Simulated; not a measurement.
# States layer by layer in P/Pt(111)

The density of states of P/Pt(111), projected onto the atoms of each layer (PBE, 6 × 6 k-points in the plane). Symbols along the top name the layers, the dashed line is the Fermi level. The brightest or darkest 1 % of values share one colour.

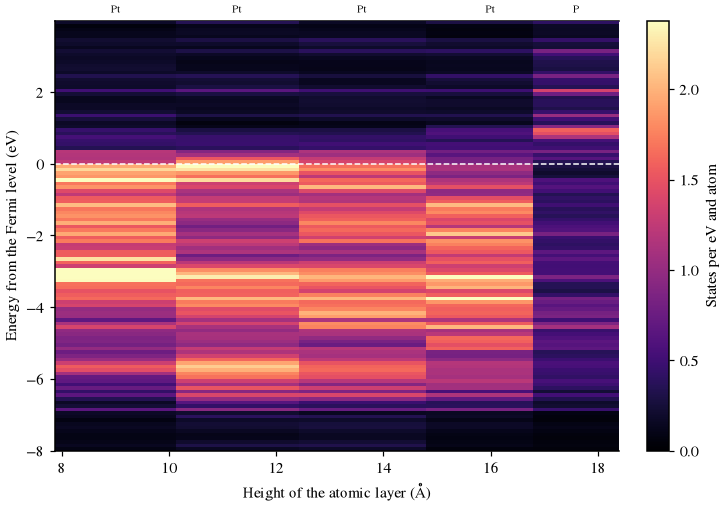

Within 1 eV of the Fermi level the Pt layer at 9.0 Å has the most states, 1.29 per eV and atom, and the P layer at 17.6 Å (one atom a cell, where full layers have four) the fewest, 0.60. There is one P atom to 26.6 Å² of surface. P sits on the upper face alone, in fcc hollows; whether it would rather sit elsewhere isn't told here. The lower face is bare. Spin–orbit coupling is left out.

Unless a measurement is named, the values are calculated.

Cost of the run (relaxation of atoms and DOS, PBE, PPt16, 17 atoms, k-mesh 6×6×1, cutoff 420 eV): 2.5 min of wall time on 4 threads of Arm Neoverse V1, shared host.
